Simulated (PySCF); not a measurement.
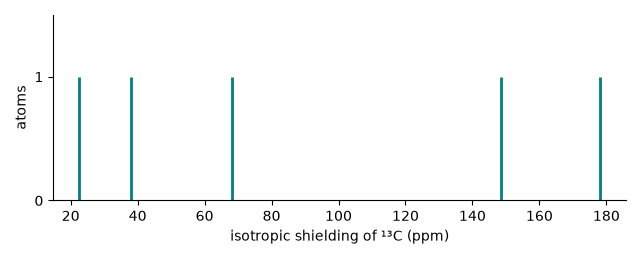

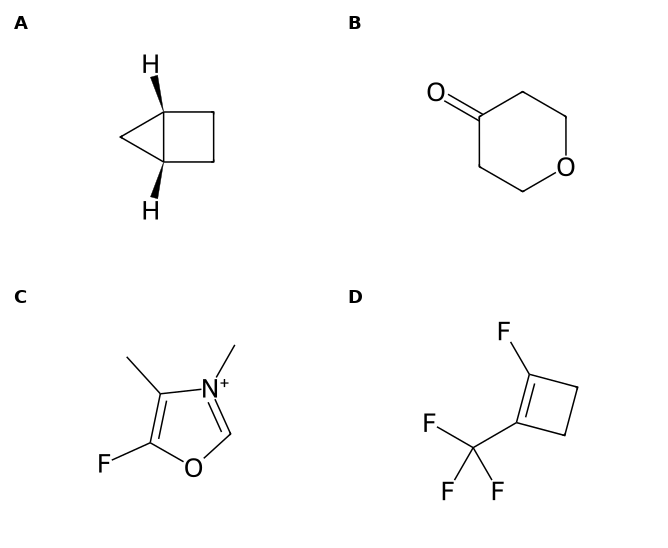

The sticks are computed shieldings of one of the molecules, for one fixed geometry (PBE0-D3(BJ)/def2-SVP) with near-equal lines merged to their mean. Low shielding means a high chemical shift. Method: GIAO PBE0/pcSseg-1 NMR shielding, non-relativistic, IEF-PCM benzene (PySCF 2.14.0).

> Which molecule gives this pattern?

C, `Cc1c(F)oc[n+]1C`. Its 5 C atoms give lines at 22.5, 38.2, 68.2, 148.6, 178.1 ppm.

Time and hardware: 4 timed runs behind this (PBE0/pcSseg-1 NMR shielding; inputs of 13 to 15 atoms) took 25 to 64 s of wall time each, on one thread (processor not recorded).
